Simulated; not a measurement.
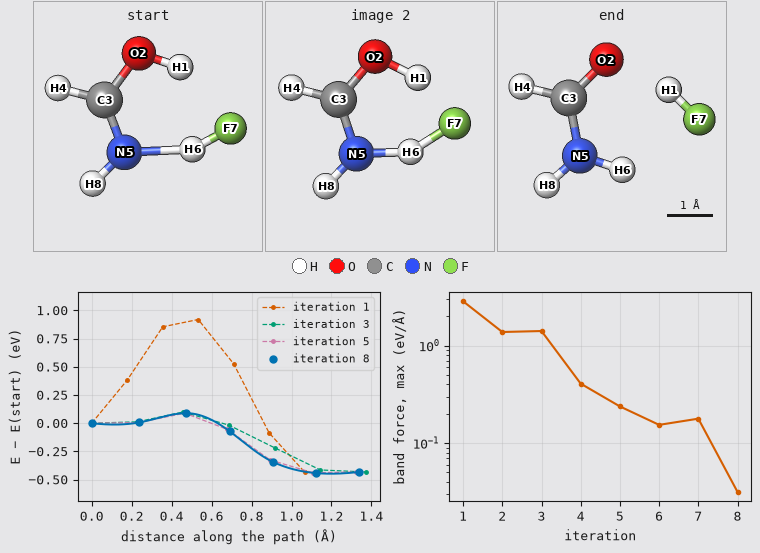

NEB run on CH$_{4}$FNO. Images are numbered from 0 (start) to 6 (end). The plot follows the band through its iterations. The picture is a ball-and-stick view, seen face on.

Level of theory: RKS PBE0-D4/def2-SVP. Settings: 5 movable images; climbing image.

Question: Judge this run.

Answer: The run is converged, with reservations. The band converged in 8 iterations. The largest component of the band force went from 2.8 to 0.032 eV/Å. The climbing image converged on the top of the path. Its curvatures weren't checked. The largest force component is 0.48 eV/Å at the start and 0.35 eV/Å at the end; unless such forces sit on atoms held in place, that end is no minimum, and the barrier measured from it can be far off. The first iteration put the highest image at 0.92 eV. The highest point, image 2, lies 0.09 eV above the start and 0.52 eV above the end; the end is at −0.43 eV relative to the start. Image 5 lies below both ends, at −0.44 eV, so an end isn't at the bottom of its valley.

Cost: 45 s on 2 threads of Intel Xeon 6975P-C, with other jobs on the host.
